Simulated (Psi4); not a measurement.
# C3H6O (cyclopropanol): SVWN5/6-31G(d) (spherical functions)

What is the energy change on altering one bond length of C3H6O (cyclopropanol) at SVWN5/6-31G* (spherical functions)? 

Program for the calculation: Psi4 1.11.

1 further run of the same task is left out (set aside as unsound or not needed).

## Step 1: The system as given

C3H6O: 10 atoms, total charge 0, spin state singlet. As SMILES, `OC1CC1`. Geometry: relaxed at PBE0-D4/def2-TZVP. This is one conformer, not always the lowest.

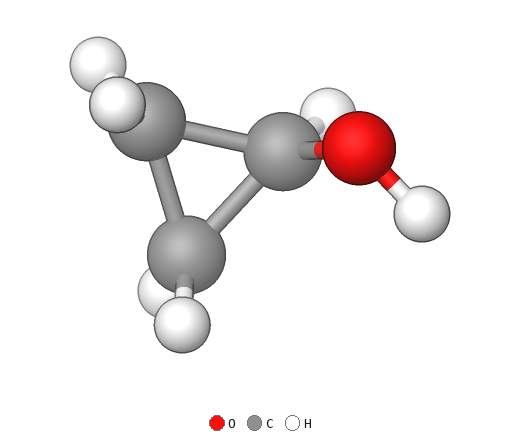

Viewed from a chosen angle; oxygen red, carbon grey, hydrogen white.

## Step 2: Energy and forces at SVWN5/6-31G(d) (spherical functions)

job.inp

```
memory 2.2 GB

molecule system {
  0 1
  O
  C 1 r2
  C 2 r3 1 a3
  C 2 r4 1 a4 3 d4
  H 1 r5 2 a5 4 d5
  H 2 r6 1 a6 5 d6
  H 3 r7 2 a7 6 d7
  H 3 r8 7 a8 2 d8
  H 4 r9 2 a9 6 d9
  H 4 r10 9 a10 2 d10

  r2 = 1.392826
  r3 = 1.495909
  a3 = 119.36647
  r4 = 1.483732
  a4 = 116.07874
  d4 = 69.55942
  r5 = 0.961015
  a5 = 108.14363
  d5 = 144.36298
  r6 = 1.088155
  a6 = 114.89536
  d6 = -73.03926
  r7 = 1.083082
  a7 = 118.72315
  d7 = 0.57106
  r8 = 1.083104
  a8 = 115.17944
  d8 = -145.45977
  r9 = 1.082464
  a9 = 118.6671
  d9 = -0.90071
  r10 = 1.08254
  a10 = 115.25007
  d10 = 144.06542
  symmetry c1
  no_reorient
  no_com
}

set {
  basis                6-31G*
  puream               true
  e_convergence        1e-09
  d_convergence        1e-08
  scf_type             pk
  dft_radial_points    99
  dft_spherical_points 590
}

E, wfn = gradient("scf", dft_functional={"name": "SVWN5", "x_functionals": {"LDA_X": {}}, "c_functionals": {"LDA_C_VWN": {}}}, return_wfn=True)
oeprop(wfn, "QUADRUPOLE", "WIBERG_LOWDIN_INDICES", "MAYER_INDICES", title="SCF")
```

Started as:

```
$ psi4 -i job.inp -o job.out -n 1
```

job.out:

```text
[...]
  Running in c1 symmetry.
[...]
  Nuclear repulsion =  124.895449479665828
[...]
  Multiplicity = 1
[...]
  Nalpha       = 16
  Nbeta        = 16
[...]
    Number of basis functions: 68
[...]
   @RKS iter   1:  -191.01355486945519    2.11097e-01   1.35195e-02 ADIIS/DIIS
[...]
   @RKS iter  12:  -191.44512042465291   -9.66338e-13   9.47276e-09 DIIS
[...]
  @RKS Final Energy:  -191.44512042465291
   => Energetics <=
    Nuclear Repulsion Energy =            124.8954494796658281
    One-Electron Energy =                -508.5065792390463457
    Two-Electron Energy =                 217.6405105444023036
    DFT Exchange-Correlation Energy =     -25.4745012096747203
    Empirical Dispersion Energy =           0.0000000000000000
    VV10 Nonlocal Energy =                  0.0000000000000000
    Total Energy =                       -191.4451204246529130
[...]
  -Total Gradient:
     Atom            X                  Y                   Z
    ------   -----------------  -----------------  -----------------
       1       -0.018358267941    -0.003826671599    -0.008192066736
       2       -0.001564821722     0.005464579764     0.010740818496
       3       -0.004422343762    -0.006901046773     0.001317078127
       4        0.008448499840     0.002055603214     0.001315799908
       5        0.016070610230     0.004443784319     0.004119149862
       6        0.004683533117    -0.007721508994    -0.005297769068
       7        0.004487276598     0.000950756092    -0.008168320790
       8        0.000266810175     0.007382271352     0.005463936843
       9       -0.003175481896    -0.004531864424    -0.007407460277
      10       -0.006440117022     0.002684995090     0.006103926913
[...]
 Multipole Moments:
 ------------------------------------------------------------------------------------
     Multipole            Electronic (a.u.)      Nuclear  (a.u.)        Total (a.u.)
 ------------------------------------------------------------------------------------
 L = 1.  Multiply by 2.5417464519 to convert [e a0] to [Debye]
 Dipole X            :         -0.4666913           -0.0545808           -0.5212721
 Dipole Y            :          0.9141881           -1.0812945           -0.1671064
 Dipole Z            :         -2.0786303            2.3063093            0.2276790
 Magnitude           :                                                    0.5928633
 L = 2.  Multiply by 1.3450342976 to convert [e a0^2] to [Debye ang]
 Quadrupole XX       :        -69.2348312           52.5726669          -16.6621643
 Quadrupole XY       :          1.2568754           -1.4470107           -0.1901353
[...]
```

Wall time 9 s (1 thread of Intel Xeon 6975P-C (Granite Rapids), shared host); peak memory 0.54 GiB.

## Step 3: The distorted shape

input.inp

```
memory 2200 MB

molecule {
  0 1
  O
  C 1 r2
  C 2 r3 1 a3
  C 2 r4 1 a4 3 d4
  H 1 r5 2 a5 4 d5
  H 2 r6 1 a6 5 d6
  H 3 r7 2 a7 6 d7
  H 3 r8 7 a8 2 d8
  H 4 r9 2 a9 6 d9
  H 4 r10 9 a10 2 d10

  r2 = 1.392826
  r3 = 1.495909
  a3 = 119.36647
  r4 = 1.483732
  a4 = 116.07874
  d4 = 69.55942
  r5 = 0.961015
  a5 = 108.14363
  d5 = 144.36298
  r6 = 1.2514
  a6 = 114.89535
  d6 = -73.03928
  r7 = 1.083082
  a7 = 118.72315
  d7 = 0.57108
  r8 = 1.083104
  a8 = 115.17944
  d8 = -145.45977
  r9 = 1.082464
  a9 = 118.6671
  d9 = -0.90068
  r10 = 1.08254
  a10 = 115.25007
  d10 = 144.06542
  symmetry c1
}

set {
  basis                6-31G*
  puream               true
  e_convergence        1e-09
  d_convergence        1e-08
  scf_type             pk
  dft_radial_points    99
  dft_spherical_points 590
}

e, wfn = gradient('scf', dft_functional={"name": "SVWN5", "x_functionals": {"LDA_X": {}}, "c_functionals": {"LDA_C_VWN": {}}}, return_wfn=True)
oeprop(wfn, 'MAYER_INDICES', 'QUADRUPOLE', 'WIBERG_LOWDIN_INDICES', title='SCF')
```

Started as:

```
$ psi4 -n 1 input.inp input.out
```

input.out:

```text
[...]
  Running in c1 symmetry.
[...]
  Nuclear repulsion =  124.194795477728150
[...]
  Multiplicity = 1
[...]
  Nalpha       = 16
  Nbeta        = 16
[...]
    Number of basis functions: 68
[...]
   @RKS iter   1:  -190.99174152792071    1.85197e-01   1.36983e-02 ADIIS/DIIS
[...]
   @RKS iter  12:  -191.43593786847035   -3.69482e-13   5.55483e-09 DIIS
[...]
  @RKS Final Energy:  -191.43593786847035
   => Energetics <=
    Nuclear Repulsion Energy =            124.1947954777281495
    One-Electron Energy =                -507.1028029826446186
    Two-Electron Energy =                 216.8929783000195641
    DFT Exchange-Correlation Energy =     -25.4209086635734636
    Empirical Dispersion Energy =           0.0000000000000000
    VV10 Nonlocal Energy =                  0.0000000000000000
    Total Energy =                       -191.4359378684703472
[...]
  -Total Gradient:
     Atom            X                  Y                   Z
    ------   -----------------  -----------------  -----------------
       1       -0.018144751799    -0.004909493726    -0.013673731584
       2        0.028633180814    -0.042779639040    -0.012384589348
       3       -0.002388642584    -0.008429891832     0.001116635524
       4        0.008979598960    -0.000350290774     0.001341075059
       5        0.016392296283     0.004547713130     0.004029732251
       6       -0.028515663670     0.045199784172     0.023227849184
       7        0.004280490205     0.001012401123    -0.008122005677
       8        0.000542548782     0.007481133197     0.005615074489
       9       -0.003148894890    -0.004267854416    -0.007393699155
      10       -0.006634399498     0.002496568383     0.006238668788
[...]
 Multipole Moments:
 ------------------------------------------------------------------------------------
     Multipole            Electronic (a.u.)      Nuclear  (a.u.)        Total (a.u.)
 ------------------------------------------------------------------------------------
 L = 1.  Multiply by 2.5417464519 to convert [e a0] to [Debye]
 Dipole X            :         -0.3664648           -0.1207608           -0.4872257
 Dipole Y            :          0.7525757           -0.9760274           -0.2234517
 Dipole Z            :         -2.1672178            2.3640146            0.1967967
 Magnitude           :                                                    0.5710065
 L = 2.  Multiply by 1.3450342976 to convert [e a0^2] to [Debye ang]
 Quadrupole XX       :        -69.8250540           53.0513279          -16.7737261
 Quadrupole XY       :          2.0809264           -2.2040848           -0.1231584
[...]
```

It took 9.3 s on 1 thread of Intel Xeon 6975P-C (Granite Rapids), shared host; peak memory 0.54 GiB.

## Step 4: Results

At SVWN5/6-31G* (spherical functions):

| quantity | value |
| --- | --- |
| first shape: total energy | -191.44512 Eh |
| first shape: dipole moment | 1.51 D |
| first shape: HOMO energy | -5.69 eV |
| first shape: LUMO energy | 1.50 eV |
| first shape: HOMO–LUMO gap | 7.19 eV |
| first shape: largest force on an atom | 1.052 eV/Å |
| distorted shape: total energy | -191.43594 Eh |
| distorted shape: dipole moment | 1.45 D |
| distorted shape: HOMO energy | -5.72 eV |
| distorted shape: LUMO energy | 1.28 eV |
| distorted shape: HOMO–LUMO gap | 7.00 eV |
| distorted shape: largest force on an atom | 2.996 eV/Å |
| energy change with the C2–H6 bond stretched from 1.088 to 1.251 Å | 0.250 eV |

In words: With the C2–H6 bond stretched from 1.088 to 1.251 Å the energy rises by 0.25 eV (5.8 kcal/mol). The first shape isn't relaxed at this level, so the change isn't measured from a minimum. The largest force (first shape) is 1.05 eV/Å: the shape isn't a stationary point for this species at this level.
